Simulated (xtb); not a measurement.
# C3H10SeSi (SMILES C[SiH2]CC[SeH]) at GFN2-xTB

Aim: the energy change on altering one bond length of C3H10SeSi at GFN2-xTB, from 2 runs. 

The calculation is run with xtb 6.7.1.

6 further runs of the same task are left out: 6 set aside as unsound or not needed.

### Step 1. Starting point

The species is C3H10SeSi (15 atoms), meant as a singlet with charge 0. As SMILES, `C[SiH2]CC[SeH]`. The shape comes from GFN2-xTB, which is rough for such elements, and wasn't checked as a minimum. This is one conformer, not always the lowest.

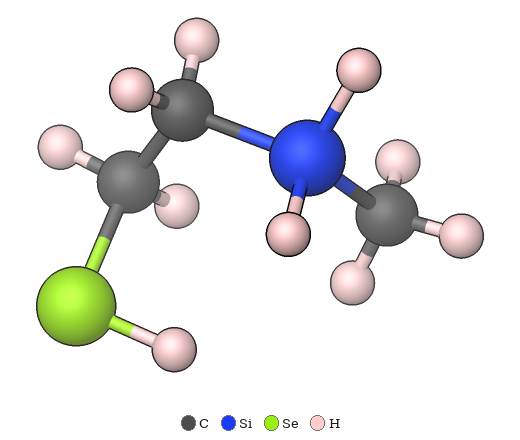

The structure, seen from a chosen angle (carbon dark grey, silicon blue, selenium green, hydrogen pink).

### Step 2. Energy and forces at GFN2-xTB

Contents of in.coord:

```
$coord angs
    -1.5456300     0.6991400     0.9825200  C
     0.3362700     0.5076000     1.1602800  Si
     0.9337100    -0.9341700     0.0572500  C
     0.3886600    -0.9523500    -1.3583300  C
     1.0098400     0.5378000    -2.4962200  Se
    -1.9219200     1.4465400     1.6742500  H
    -2.0632200    -0.2325600     1.1954200  H
    -1.8296700     1.0124200    -0.0191900  H
     0.6890400     0.1637200     2.5422200  H
     1.0031700     1.7577800     0.7723100  H
     2.0243500    -0.9299900     0.0197100  H
     0.6478100    -1.8801800     0.5251300  H
    -0.7018000    -0.9310500    -1.3753400  H
     0.7249200    -1.8408200    -1.9008200  H
     0.3044800     1.5761200    -1.7791900  H
$end
```

Launch:

```
$ xtb in.coord --uhf 0 --grad --gfn 2 --parallel 1 > out.txt 2> xtb.err
```

Log:

```text
* xtb version 6.7.1
[...]
          :  # basis functions                  42          :
[...]
          :  # electrons                        32          :
[...]
          :  Hamiltonian                  GFN2-xTB          :
[...]
          :  net charge                          0          :
          :  unpaired electrons                  0          :
[...]
   *** convergence criteria satisfied after 12 iterations ***
[...]
         ::                     SUMMARY                     ::
         :::::::::::::::::::::::::::::::::::::::::::::::::::::
         :: total energy             -16.404158742116 Eh    ::
         :: gradient norm              0.000439597503 Eh/a0 ::
         :: HOMO-LUMO gap              4.064657750101 eV    ::
         ::.................................................::
         :: SCC energy               -16.588318114532 Eh    ::
         :: -> isotropic ES            0.018696011097 Eh    ::
         :: -> anisotropic ES          0.003654053589 Eh    ::
         :: -> anisotropic XC          0.008040081722 Eh    ::
         :: -> dispersion             -0.010552977602 Eh    ::
         :: repulsion energy           0.184159372416 Eh    ::
         :: add. restraining           0.000000000000 Eh    ::
         :: total charge               0.000000000000 e     ::
         :::::::::::::::::::::::::::::::::::::::::::::::::::::
[...]
        16        2.0000           -0.3668975              -9.9838 (HOMO)
        17                         -0.2175241              -5.9191 (LUMO)
[...]
     #   Z          covCN         q      C6AA      α(0)
     1   6 C        3.649    -0.199    24.809     7.155
     2  14 Si       3.591     0.457    99.306    19.148
     3   6 C        3.716    -0.155    23.633     6.945
     4   6 C        3.797    -0.005    20.674     6.474
     5  34 Se       1.909    -0.295   245.853    27.322
     6   1 H        0.925     0.026     2.644     2.543
     7   1 H        0.925     0.033     2.538     2.491
     8   1 H        0.925     0.032     2.557     2.501
     9   1 H        0.917    -0.092     5.296     3.599
    10   1 H        0.917    -0.077     4.828     3.437
    11   1 H        0.924     0.027     2.629     2.535
    12   1 H        0.924     0.025     2.661     2.551
    13   1 H        0.925     0.042     2.421     2.433
    14   1 H        0.925     0.043     2.412     2.429
[...]
     #   Z sym  total        # sym  WBO       # sym  WBO       # sym  WBO
 ---------------------------------------------------------------------------
     1   6 C    3.980 --     6 H    0.992     7 H    0.985     8 H    0.984
                             2 Si   0.921
     2  14 Si   3.610 --     1 C    0.921     9 H    0.890    10 H    0.888
                             3 C    0.873
     3   6 C    3.970 --     4 C    1.030    11 H    0.984    12 H    0.971
                             2 Si   0.873
     4   6 C    3.979 --     3 C    1.030     5 Se   1.017    13 H    0.968
                            14 H    0.961
     5  34 Se   2.086 --     4 C    1.017    15 H    0.965
     6   1 H    0.999 --     1 C    0.992
     7   1 H    0.999 --     1 C    0.985
     8   1 H    0.999 --     1 C    0.984
     9   1 H    0.992 --     2 Si   0.890
[...]
molecular dipole:
                 x           y           z       tot (Debye)
 q only:       -0.353       0.045       0.917
   full:       -0.573      -0.410       0.837       2.780
molecular quadrupole (traceless):
[...]
          | TOTAL ENERGY              -16.404158742116 Eh   |
          | GRADIENT NORM               0.000439597503 Eh/α |
          | HOMO-LUMO GAP               4.064657750101 eV   |
           -------------------------------------------------
[...]
```

Standard error:

```text
normal termination of xtb
```

It took 0.051 s on 1 thread of AMD EPYC 7R13 (Zen 3), shared host.

### Step 3. The distorted shape at the same level

Contents of xtb.inp:

```
$chrg 0
$spin 0
$end
```

Contents of struc.tmol:

```
$coord
     -2.720918381090      1.026924419275      1.653487682334  c
      0.835357212843      0.664966277364      1.989405398248  si
      1.964355188739     -2.059584157338     -0.095019208998  c
      0.934359964512     -2.093939378283     -2.770077716496  c
      2.108220038607      0.722036006328     -4.920378176447  se
     -3.432003424526      2.439305724820      2.960667934521  h
     -3.699021725935     -0.733733411039      2.055810374267  h
     -3.257676189529      1.618937819598     -0.239469873965  h
      1.501995897827      0.015127257628      4.600893518913  h
      2.095615565356      3.027464083849      1.256248353676  h
      4.025366089301     -2.051685102137     -0.165959527717  h
      1.424082489709     -3.847283968495      0.789145850191  h
     -1.126310785347     -2.053688211829     -2.802221957876  h
      1.569799271179     -3.772904348230     -3.795235241844  h
      0.575383810426      2.978435139545     -3.362181823673  h
$end
```

Launch:

```
$ xtb struc.tmol --input xtb.inp --grad --gfn 2 > run.log
```

Log, cut to the lines that bear on the results:

```text
* xtb version 6.7.1
[...]
          :  # basis functions                  42          :
[...]
          :  # electrons                        32          :
[...]
          :  Hamiltonian                  GFN2-xTB          :
[...]
          :  net charge                          0          :
          :  unpaired electrons                  0          :
[...]
   *** convergence criteria satisfied after 13 iterations ***
[...]
         ::                     SUMMARY                     ::
         :::::::::::::::::::::::::::::::::::::::::::::::::::::
         :: total energy             -16.395262549487 Eh    ::
         :: gradient norm              0.050166810120 Eh/a0 ::
         :: HOMO-LUMO gap              3.330520348502 eV    ::
         ::.................................................::
         :: SCC energy               -16.573965644585 Eh    ::
         :: -> isotropic ES            0.017621564888 Eh    ::
         :: -> anisotropic ES          0.004319101454 Eh    ::
         :: -> anisotropic XC          0.008075658221 Eh    ::
         :: -> dispersion             -0.010639667095 Eh    ::
         :: repulsion energy           0.178703095098 Eh    ::
         :: add. restraining           0.000000000000 Eh    ::
         :: total charge               0.000000000000 e     ::
         :::::::::::::::::::::::::::::::::::::::::::::::::::::
[...]
        16        2.0000           -0.3643992              -9.9158 (HOMO)
        17                         -0.2420049              -6.5853 (LUMO)
[...]
molecular dipole:
                 x           y           z       tot (Debye)
 q only:       -0.299      -0.007       0.857
   full:       -0.449      -0.589       0.692       2.576
molecular quadrupole (traceless):
[...]
          | TOTAL ENERGY              -16.395262549487 Eh   |
          | GRADIENT NORM               0.050166810120 Eh/α |
          | HOMO-LUMO GAP               3.330520348502 eV   |
           -------------------------------------------------
[...]
```

Standard error:

```text
normal termination of xtb
```

Run time: 0.047 s. Hardware: 1 thread of AMD EPYC 7R13 (Zen 3), shared host.

### Step 4. Outcome

At GFN2-xTB:

```
                                                           quantity          value
                                          first shape: total energy   -16.40416 Eh
                                         first shape: dipole moment         2.78 D
                                           first shape: HOMO energy       -9.98 eV
                                           first shape: LUMO energy       -5.92 eV
                                         first shape: HOMO–LUMO gap        4.06 eV
                                     first shape: dispersion energy  -27.71 kJ/mol
                              first shape: largest force on an atom     0.013 eV/Å
                        first shape: mean polarisability (D4 model)     93.5 bohr³
                                      distorted shape: total energy   -16.39526 Eh
                                     distorted shape: dipole moment         2.58 D
                                       distorted shape: HOMO energy       -9.92 eV
                                       distorted shape: LUMO energy       -6.59 eV
                                     distorted shape: HOMO–LUMO gap        3.33 eV
                                 distorted shape: dispersion energy  -27.93 kJ/mol
                          distorted shape: largest force on an atom     1.830 eV/Å
                    distorted shape: mean polarisability (D4 model)     93.6 bohr³
energy change with the Se5–H15 bond stretched from 1.446 to 1.662 Å       0.242 eV
```

What this shows: With the Se5–H15 bond stretched from 1.446 to 1.662 Å the energy rises by 0.24 eV (5.6 kcal/mol). Mulliken charges (first shape) run from -0.30 on Se5 to +0.46 on Si2.
